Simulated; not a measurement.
## A GaAs/AlAs heterostructure: alignment and tunnelling

Wanted: offsets, T(E) and decay with thickness for GaAs/AlAs. The lead is GaAs zinc blende(001) and the layer set into it AlAs zinc blende(001), on a common net of side 4.052 Å (-0.3 % and +0.0 % against typed lattice constants near PBE's). Layer spacings come from each crystal relaxed along the normal on that net, and the joins take bond lengths estimated from both crystals. The first steps treat the bulk crystals alone. PBEsol has lattice constants of its own, so the true strain differs. A measured valence offset exists (0.57 eV, GaAs higher) and is compared at the end.

Main program and level: unnamed code; PBEsol DFT, plane waves, PAW files, in the first sound run; inputs show where later runs differ.

## (1) The structure

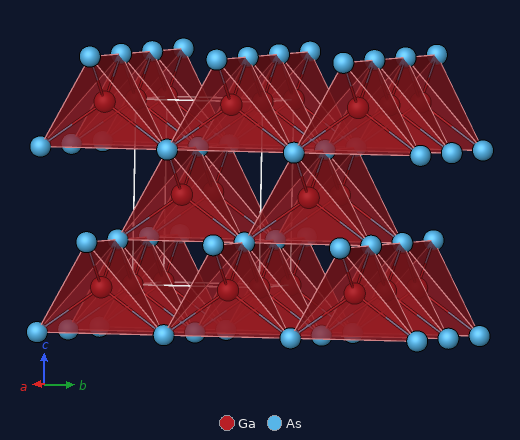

The cell as given, slightly off an axis (gallium red, arsenic blue). 2×2×1 cells are drawn. Some periodic images of atoms are drawn too.

## (2) Relaxing along the normal, strain -0.0034, crystal GaAs zinc blende(001)

The crystal is held to the common net and relaxed along the normal.

Contents of input.yaml:

```yaml
crystal:
  lattice:
    - [4.052, 0.0, 0.0]
    - [0.0, 4.052, 0.0]
    - [0.0, 0.0, 5.7637246517]
  atoms:
    - { symbol: Ga, position: [0.0, 0.0, 0.0] }
    - { symbol: As, position: [0.5, 0.0, 0.25] }
    - { symbol: Ga, position: [0.5, 0.5, 0.5] }
    - { symbol: As, position: [0.0, 0.5, 0.75] }
kpoints:
  mp_grid: { grid: [6, 6, 4] }
scf:
  occupations: { method: fixed }
  max_iter: 120
hamiltonian:
  xc: pbesol
output: {}
relax:
  f_tol: 0.01
  max_steps: 40
  cell: { fix: [a, b, angles] }
```

The run is started by

```sh
$ dft run input.yaml --threads 4 --pin off --max-ram 16384MiB --backend cpu --events-out ev --progress --plain --runs-dir out
```

Numbers of over 12 decimals in the logs are rounded to 6 here.

Log:

```text
Engine: dft, aarch64-unknown-linux-gnu
Pseudopotentials: kind: paw
Pseudopotential: Ga, paw, valence charge 13, recommended cutoff 420 eV (normal), Ga.paw
Pseudopotential: As, paw, valence charge 15, recommended cutoff 420 eV (normal), As.paw
Functional definition: PBEsol
  exchange = pbesol_x
  correlation = pbesol_c
Crystal: 4 atoms, lattice volume = 94.633 Å³
Basis set: ecut = 420 eV, 1875 PW (Γ), exchange–correlation on 60×60×80 points (8 copies of the dense FFT grid, shifted against one another)
Bands: 34, of which v1, the nominal top of the filled ones, is band 28 counted from 1 (27 counted from 0)
Symmetry: 16 space group operations
Space group: I-4m2 (ITA 119), of the structure as read, at distance tolerance 4.6e-5 Å
k-points: 30 of 144 (time reversal used)
Non-local potential: Ga, projectors of the file, l = 0: 2, l = 1: 2, l = 2: 3, l = 3: 1
Non-local potential: As, projectors of the file, l = 0: 2, l = 1: 2, l = 2: 3, l = 3: 1
PAW form: soft (Blöchl's): semilocal exchange-correlation on the pseudo side does not see the compensation charge
PAW frozen core: Ga, regenerated for the run's functional, and the local potential with it (the file was generated under x = pbe(κ = 0.804, μ = 0.219515), c = pbe(β = 0.066725))
PAW frozen core: As, regenerated for the run's functional, and the local potential with it (the file was generated under x = pbe(κ = 0.804, μ = 0.219515), c = pbe(β = 0.066725))
PAW one-centre angular grid: Ga, 590 points (default); XC on 64 Gauss nodes
PAW one-centre angular grid: As, 590 points (default); XC on 64 Gauss nodes
Initial density: superposition of atomic densities (neutral atoms: chi_scale 0, normalization atom), corrected by the library's trained network
Initial wavefunctions: pseudopotential atomic-orbital guess
Functional: x = pbesol(κ = 0.804, μ = 0.123457), c = pbesol(β = 0.046)
SCF iter   1: F=—  HF=-17113.670502 eV  |F-HF|=—  |Δ(HF+E_count)|=         —  Δρ=3.20e-3  dr2=1.63e-2  ethr=1.77e-3  ⟨swp⟩=4.6  Hψ=3333  notcnv=0  defer=104
preconditioner: auto → Resta (q_TF=auto, 2.500 Å⁻¹)  ε∞=3.5  [insulator: Δε(μ)=0.080 eV  Ē_g=14.400 eV  n_scr=28 (ndim 8)  ℏωp=22.9 eV  f_vac=0.101  ε∞_Penn≈3.5]
SCF iter   2: F=—  HF=-17113.664061 eV  |F-HF|=—  |Δ(HF+E_count)|=   6.44e-3  Δρ=1.65e-3  dr2=4.23e-3  ethr=2.92e-5  ⟨swp⟩=2.9  Hψ=2110  notcnv=0  defer=120
SCF iter   3: F=—  HF=-17113.663580 eV  |F-HF|=—  |Δ(HF+E_count)|=   4.82e-4  Δρ=5.59e-4  dr2=5.00e-4  ethr=7.55e-6  ⟨swp⟩=3.0  Hψ=1565  notcnv=0  defer=120
SCF iter   4: F=—  HF=-17113.663645 eV  |F-HF|=—  |Δ(HF+E_count)|=   6.58e-5  Δρ=2.50e-4  dr2=9.39e-5  ethr=8.94e-7  ⟨swp⟩=2.0  Hψ=1575  notcnv=0  defer=90
automatic band count: iteration 4 solves 33 bands in place of 34: the levels show a gap, and the empty bands left out lie too high to hold charge; the band table lists the bands solved (type scf.n_extra_bands for more)
SCF iter   5: F=—  HF=-17113.663633 eV  |F-HF|=—  |Δ(HF+E_count)|=   1.25e-5  Δρ=1.26e-4  dr2=1.39e-5  ethr=1.68e-7  ⟨swp⟩=2.0  Hψ=1505  notcnv=0  defer=28
SCF iter   6: F=—  HF=-17113.663650 eV  |F-HF|=—  |Δ(HF+E_count)|=   1.70e-5  Δρ=2.45e-5  dr2=4.76e-7  ethr=2.47e-8  ⟨swp⟩=2.0  Hψ=1505  notcnv=0  defer=52
SCF iter   7: F=-17113.663651 eV  HF=-17113.663651 eV  |F-HF|=1.42e-8  |Δ(HF+E_count)|=   1.14e-6  Δρ=6.02e-6  dr2=2.47e-8  ethr=1.79e-10  ⟨swp⟩=4.2  Hψ=3630  notcnv=0
SCF 1 converged in 7 iterations: F = -17113.663651 eV  dr2 = 2.47e-8
  greatest PAW one-centre occupation: 0.999 electrons in one spin orbital (limit 2), on the As atom at site 3 (counted from 0), in its partial waves of l = 2
relax step   1: F+E_penalty+E_count = -17113.66365105 eV  Δ(F+E_penalty+E_count) = +0.000e0 eV  max|allowed force component| = 6.830e-17 eV/Å  Δτ_max = 0.0000 Å  P = -2.748 GPa  Ω = 94.633 Å³  fix = [a, b, alpha, beta, gamma]  reactions: a -2.555, b -2.555 GPa  (7 SCF iters, dr2 threshold 1.00e-7 eV, accepted)
Crystal: 4 atoms, lattice volume = 91.830 Å³
Basis set: ecut = 420 eV, 1835 PW (Γ), exchange–correlation on 60×60×80 points (8 copies of the dense FFT grid, shifted against one another)
Initial density: handed on by an earlier stage of this run
Initial wavefunctions: those handed on with the density
iter 1 solved again at ethr=3.92e-6 eV; its pass at ethr=3.10e-3 eV (dr2=2.20e-3 eV) is discarded
SCF iter   1: F=—  HF=-17113.693248 eV  |F-HF|=—  |Δ(HF+E_count)|=         —  Δρ=1.59e-3  dr2=2.20e-3  ethr=3.92e-6  ⟨swp⟩=1.5  Hψ=4931  notcnv=0  defer=55
automatic band count: iteration 1 solves 32 bands in place of 34: the levels show a gap, and the empty bands left out lie too high to hold charge; the band table lists the bands solved (type scf.n_extra_bands for more)
preconditioner: auto → Resta (q_TF=auto, 2.512 Å⁻¹)  ε∞=3.9  [insulator: Δε(μ)=0.235 eV  Ē_g=13.733 eV  n_scr=28 (ndim 8)  ℏωp=23.2 eV  f_vac=0.071  ε∞_Penn≈3.9]
SCF iter   2: F=—  HF=-17113.693118 eV  |F-HF|=—  |Δ(HF+E_count)|=   1.31e-4  Δρ=9.66e-4  dr2=8.85e-4  ethr=3.92e-6  ⟨swp⟩=1.0  Hψ=960  notcnv=0  defer=44
SCF iter   3: F=—  HF=-17113.693098 eV  |F-HF|=—  |Δ(HF+E_count)|=   2.01e-5  Δρ=1.33e-4  dr2=1.86e-5  ethr=1.58e-6  ⟨swp⟩=2.0  Hψ=1263  notcnv=0  defer=60
SCF iter   4: F=—  HF=-17113.693086 eV  |F-HF|=—  |Δ(HF+E_count)|=   1.16e-5  Δρ=8.65e-5  dr2=5.36e-6  ethr=3.32e-8  ⟨swp⟩=2.0  Hψ=1800  notcnv=0
SCF iter   5: F=—  HF=-17113.693094 eV  |F-HF|=—  |Δ(HF+E_count)|=   7.30e-6  Δρ=3.18e-5  dr2=9.39e-7  ethr=9.57e-9  ⟨swp⟩=2.0  Hψ=1497  notcnv=0
SCF iter   6: F=-17113.693093 eV  HF=-17113.693093 eV  |F-HF|=6.54e-8  |Δ(HF+E_count)|=   1.80e-7  Δρ=9.31e-6  dr2=1.13e-7  ethr=7.14e-10  ⟨swp⟩=5.0  Hψ=4084  notcnv=0
SCF 2 converged in 6 iterations: F = -17113.693093 eV  dr2 = 1.13e-7
relax step   2: F+E_penalty+E_count = -17113.69309341 eV  Δ(F+E_penalty+E_count) = -2.944e-2 eV  max|allowed force component| = 3.816e-17 eV/Å  Δτ_max = 0.0000 Å  P = -0.925 GPa  Ω = 91.830 Å³  energy of the carried Pulay correction = +5.076e-4 eV  fix = [a, b, alpha, beta, gamma]  reactions: a -1.319, b -1.319 GPa  (6 SCF iters, dr2 threshold 4.00e-7 eV, accepted)
Crystal: 4 atoms, lattice volume = 91.700 Å³
iter 1 solved again at ethr=1.12e-8 eV; its pass at ethr=3.10e-3 eV (dr2=6.30e-6 eV) is discarded
SCF iter   1: F=—  HF=-17113.693177 eV  |F-HF|=—  |Δ(HF+E_count)|=         —  Δρ=7.59e-5  dr2=5.54e-6  ethr=1.12e-8  ⟨swp⟩=3.0  Hψ=4579  notcnv=0  defer=17
automatic band count: iteration 1 solves 32 bands in place of 34: the levels show a gap, and the empty bands left out lie too high to hold charge; the band table lists the bands solved (type scf.n_extra_bands for more)
preconditioner: auto → Resta (q_TF=auto, 2.513 Å⁻¹)  ε∞=3.9  [insulator: Δε(μ)=0.236 eV  Ē_g=13.731 eV  n_scr=28 (ndim 8)  ℏωp=23.3 eV  f_vac=0.075  ε∞_Penn≈3.9]
SCF iter   2: F=—  HF=-17113.693171 eV  |F-HF|=—  |Δ(HF+E_count)|=   5.78e-6  Δρ=4.64e-5  dr2=2.24e-6  ethr=9.90e-9  ⟨swp⟩=1.0  Hψ=960  notcnv=0  defer=17
SCF iter   3: F=—  HF=-17113.693171 eV  |F-HF|=—  |Δ(HF+E_count)|=   2.08e-7  Δρ=7.86e-6  dr2=8.53e-8  ethr=4.01e-9  ⟨swp⟩=2.4  Hψ=1723  notcnv=0  defer=17
SCF iter   4: F=-17113.693171 eV  HF=-17113.693171 eV  |F-HF|=2.12e-8  |Δ(HF+E_count)|=   4.44e-8  Δρ=4.81e-6  dr2=1.91e-8  ethr=8.54e-11  ⟨swp⟩=4.8  Hψ=3755  notcnv=0
SCF 3 converged in 4 iterations: F = -17113.693171 eV  dr2 = 1.91e-8
relax step   3: F+E_penalty+E_count = -17113.69317123 eV  Δ(F+E_penalty+E_count) = -7.782e-5 eV  max|allowed force component| = 3.036e-17 eV/Å  Δτ_max = 0.0000 Å  P = -0.834 GPa  Ω = 91.700 Å³  energy of the carried Pulay correction = +5.314e-4 eV  fix = [a, b, alpha, beta, gamma]  reactions: a -1.254, b -1.254 GPa  (4 SCF iters, dr2 threshold 4.78e-8 eV, accepted)
Initial wavefunctions: pseudopotential atomic-orbital guess (no wavefunctions were taken with the density)
iter 1 solved again at ethr=1.74e-7 eV; its pass at ethr=3.10e-3 eV (dr2=9.77e-5 eV) is discarded
SCF iter   1: F=—  HF=-17113.692673 eV  |F-HF|=—  |Δ(HF+E_count)|=         —  Δρ=3.27e-5  dr2=2.88e-7  ethr=1.74e-7  ⟨swp⟩=2.0  Hψ=5490  notcnv=0  defer=120
preconditioner: auto → Resta (q_TF=auto, 2.513 Å⁻¹)  ε∞=3.6  [insulator: Δε(μ)=0.236 eV  Ē_g=14.549 eV  n_scr=28 (ndim 8)  ℏωp=23.3 eV  f_vac=0.076  ε∞_Penn≈3.6]
SCF iter   2: F=—  HF=-17113.692668 eV  |F-HF|=—  |Δ(HF+E_count)|=   4.87e-6  Δρ=2.82e-5  dr2=3.06e-7  ethr=5.15e-10  ⟨swp⟩=2.0  Hψ=1781  notcnv=0  defer=61
SCF iter   3: F=—  HF=-17113.692668 eV  |F-HF|=—  |Δ(HF+E_count)|=   3.92e-8  Δρ=6.36e-6  dr2=1.46e-8  ethr=5.15e-10  ⟨swp⟩=2.0  Hψ=1389  notcnv=0  defer=61
SCF iter   4: F=—  HF=-17113.692668 eV  |F-HF|=—  |Δ(HF+E_count)|=   1.89e-8  Δρ=1.45e-6  dr2=1.52e-9  ethr=2.62e-11  ⟨swp⟩=2.0  Hψ=1504  notcnv=0  defer=61
SCF iter   5: F=—  HF=-17113.692668 eV  |F-HF|=—  |Δ(HF+E_count)|=  1.86e-10  Δρ=6.60e-7  dr2=2.94e-10  ethr=2.72e-12  ⟨swp⟩=2.0  Hψ=1804  notcnv=0  defer=61
SCF iter   6: F=-17113.692668 eV  HF=-17113.692668 eV  |F-HF|=2.18e-11  |Δ(HF+E_count)|=  6.77e-10  Δρ=1.55e-7  dr2=2.54e-11  ethr=1.00e-12  ⟨swp⟩=3.0  Hψ=4196  notcnv=0
SCF 4 converged in 6 iterations: F = -17113.692668 eV  dr2 = 2.54e-11
relax step   4: F+E_penalty+E_count = -17113.69266848 eV  Δ(F+E_penalty+E_count) = +5.028e-4 eV  max|allowed force component| = 3.610e-17 eV/Å  Δτ_max = 0.0000 Å  P = -0.835 GPa  Ω = 91.700 Å³  fix = [a, b, alpha, beta, gamma]  reactions: a -1.254, b -1.254 GPa  stress off target by 3.88e-3 GPa on what of the cell is left free  SCF on the basis re-selected at this cell (its energy is not comparable with the rows above)  (6 SCF iters)
basis re-selected at this cell: Δ(F+E_penalty+E_count) = +5.028e-4 eV, ΔP = -0.001 GPa vs the last step (what re-selecting the basis moved, of the pressure what is left beyond the Pulay correction that the steps carried, after the strain that the cell walked since its last selection, with what the two solves' SCF thresholds leave and, on support functions, any second-order correction that the steps lacked; it is no m [...]
SCF converged after 6 iterations
Free energy (F): -17113.692668 eV
Harris-Foulkes:  -17113.692668 eV  (|F-HF|=2.18e-11)
Internal energy: -17113.692668 eV  (E = F + TS)
E sigma→0 (E₀):  -17113.692668 eV
Fermi energy:    7.945395 eV
--- Per-component energies (eV) ---
  E_band       = -641.881669
  E_kinetic    = 438.051198
  E_local      = -7879.650224  (includes V_loc(G=0)·N_el)
  E_nonlocal   = -484.518466
  E_hartree    = 3960.013802
  E_xc         = -294.048678
  E_vxc        = -274.294413  (∫ρ·V_xc dr)
  E_paw        = -7485.663406  (= ΣΔE_a)
  E_vpaw       = -361.496837  (= ΣTr[D̂ρ^β])
  E_aug_tail   = -0.000238  (compensation charges beyond the density's cutoff)
  E_ewald      = -5371.535470
  E_core_change = 3.658813  (= ΣΔE_core)
  E_smearing   = -0.000000  (= −TS)
  E_closure    = 0.000000  (closes the sum)
  Σ components = -17113.692668   (vs F -17113.692668, Δ=0.00e0)
--- Forces (eV/Å), atoms counted from 1 ---
  atom   1  Ga    -0.00000000    -0.00000000     0.00000000
  atom   2  As     0.00000000     0.00000000     0.00000000
  atom   3  Ga    -0.00000000    -0.00000000     0.00000000
  atom   4  As     0.00000000     0.00000000     0.00000000
  max |Σ_I F_I| component: 1.17e-16 eV/Å
--- Stress (GPa, compression-positive) ---
       -1.254073       0.000000       0.000000
        0.000000      -1.254073       0.000000
        0.000000       0.000000       0.003882
  P = ⅓ Tr σ = -0.8348 GPa (-8.348 kbar)
--- Relaxed structure (3 steps of the walk, 3 accepted, 1 SCFs on fresh bases) ---
  F+E_penalty+E_count = -17113.69266848 eV   max|allowed force component| = 3.610e-17 eV/Å   (the final SCF, on the basis selected at the relaxed cell)
  cell:  # Å, volume = 91.7002 Å³
    - [4.052, 0, 0]
    - [0, 4.052, 0]
    - [0, 0, 5.585105]
  atoms:
    - { symbol: Ga, position: [0, 0, 0] }
    - { symbol: As, position: [0.5, 0, 0.25] }
    - { symbol: Ga, position: [0.5, 0.5, 0.5] }
    - { symbol: As, position: [0, 0.5, 0.750000] }
```

Wall time 8.6 s (4 threads of Arm Neoverse V1, shared host); peak memory 0.4 GiB; 31 s of CPU time.

The steps of the relaxation:

| step | energy less that of the first step (eV) | largest force component (eV/Å) | pressure (GPa) | volume (Å³) |
| --- | --- | --- | --- | --- |
| 1 | 0.0000 | 0.0000 | -2.75 | 94.63 |
| 2 | -0.0294 | 0.0000 | -0.93 | 91.83 |
| 3 | -0.0295 | 0.0000 | -0.83 | 91.70 |
| 4* | -0.0290 | 0.0000 | -0.83 | 91.70 |

Relaxation steps marked * repeat the geometry before them on a plane-wave basis chosen anew for their cell, so energy and pressure can jump there.

Forces are held to the 16 operations that the run works with; a distortion that breaks them can't arise in this run.

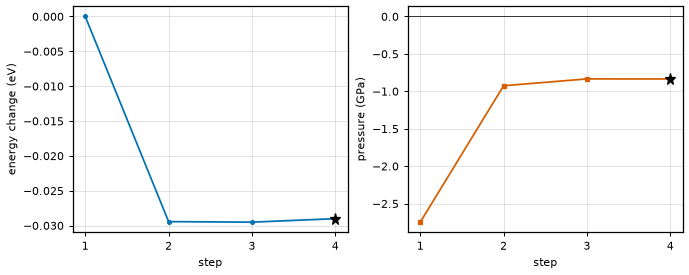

Energy and pressure along the relaxation. Stars mark steps on a basis chosen anew.

```csv
"conventional cell, symmetrised",before,after,change
a (Å),4.052,4.052,+0.0 %
b (Å),4.052,4.052,+0.0 %
c (Å),5.764,5.585,-3.1 %
volume (Å³/atom),23.66,22.93,-3.1 %
```

The relaxed structure:

```xyz
4
Lattice="4.0520 0.0000 0.0000 0.0000 4.0520 0.0000 0.0000 0.0000 5.5851" Properties=species:S:1:pos:R:3 pbc="T T T"
Ga    0.0000    0.0000    0.0000
As    2.0260    0.0000    1.3963
Ga    2.0260    2.0260    2.7926
As    0.0000    2.0260    4.1888
```

This step gave:

- free energy: -17113.6927 eV
- Fermi energy: 7.945 eV
- pressure: -0.8348 GPa

## (3) The bulk crystal and its band edges, strain -0.0034, crystal GaAs zinc blende(001)

The band edges of this cell are searched, off the mesh as well.

input.yaml: that of step 2 with these lines changed.

```diff
@@ -4,3 +4,3 @@
     - [0.0, 4.052, 0.0]
-    - [0.0, 0.0, 5.7637246517]
+    - [0.0, 0.0, 5.585105447]
   atoms:
@@ -12,2 +12,3 @@
   mp_grid: { grid: [6, 6, 4] }
+  band_path: { path: [VBM, CBM], npoints: 24 }
 scf:
@@ -17,6 +18,7 @@
   xc: pbesol
-output: {}
-relax:
-  f_tol: 0.01
-  max_steps: 40
-  cell: { fix: [a, b, angles] }
+output:
+  eigenvalues: true
+checkpoint:
+  write: GaAs.run
+  compress: false
+  write_wavefunctions: false
```

Log:

```text
[...]
Crystal: 4 atoms, lattice volume = 91.700 Å³
Basis set: ecut = 420 eV, 1835 PW (Γ)
Bands: 34, of which v1, the nominal top of the filled ones, is band 28 counted from 1 (27 counted from 0)
Symmetry: 16 space group operations
[...]
k-points: 30 of 144 (time reversal used)
[...]
SCF iter   1: F=—  HF=-17113.699465 eV  |F-HF|=—  |Δ(HF+E_count)|=         —  Δρ=3.21e-3  dr2=1.54e-2  ethr=1.77e-3  ⟨swp⟩=4.6  Hψ=3355  notcnv=0  defer=98
[...]
SCF iter   7: F=-17113.692670 eV  HF=-17113.692670 eV  |F-HF|=1.07e-8  |Δ(HF+E_count)|=   9.06e-7  Δρ=5.89e-6  dr2=2.25e-8  ethr=1.79e-10  ⟨swp⟩=8.7  Hψ=4087  notcnv=0
SCF 1 converged in 7 iterations: F = -17113.692670 eV  dr2 = 2.25e-8
[...]
NSCF: frozen V_eff on 40 k-points
[...]
SCF converged after 7 iterations
Free energy (F): -17113.692670 eV
[...]
Internal energy: -17113.692670 eV  (E = F + TS)
E sigma→0 (E₀):  -17113.692670 eV
Fermi energy:    7.945379 eV
[...]
--- Band table (eV; the first three rows and the last of 30) ---
  k-point 0: bands = [... 24 lower, 5.1023, 7.8071, 7.8071, 7.9454, 8.1810, 9.1362, 9.2840, 11.5073, ... 2 higher]
  k-point 1: bands = [... 24 lower, 5.3629, 5.8751, 7.1473, 7.1473, 9.0968, 10.0002, 10.0905, 10.8368, ... 2 higher]
  k-point 2: bands = [... 24 lower, 6.1041, 6.1041, 6.1041, 6.1041, 9.6300, 9.6300, 11.0407, 11.0407, ... 2 higher]
  k-point 29: bands = [... 24 lower, 4.3568, 4.3568, 4.5414, 4.5414, 12.5632, 12.5632, 12.6328, 12.6328, ... 2 higher]
```

Elapsed: 11 s, on 4 threads; peak memory 0.38 GiB; 39 s of CPU time.

In the SCF lines HF is the Harris–Foulkes energy and dr2 the Hartree energy of the density residual, in eV; the loop may stop once dr2 is under the threshold and the program's other checks hold. Hψ counts applications of the Hamiltonian.

Numbers from this step:

```yaml
gap_on_the_k_mesh: 0.2356 eV
gap_on_path: 0.2356 eV, by band count; negative where bands overlap
edge_places_on_path: 0, 0 1/A along the path
```

Levels at VBM (eV): -6.76, -2.84, -2.84, -0.14, -0.14, 0.00, 0.24, 1.19, 1.34, 3.56, 3.63, 3.63.

The searched edges give 0.236 eV, as on the mesh.

(Continued in part 2 of 4.)

[Logs are printed without paths, hosts, clocks, repeated set-up lines and the standing remarks that a program may print on its own settings, such as how far it seeks lower states.]

[Hosts, paths, dates, database ids (printed as entryN), source tags and the programs' standing remarks are cut or masked in the printed files.]
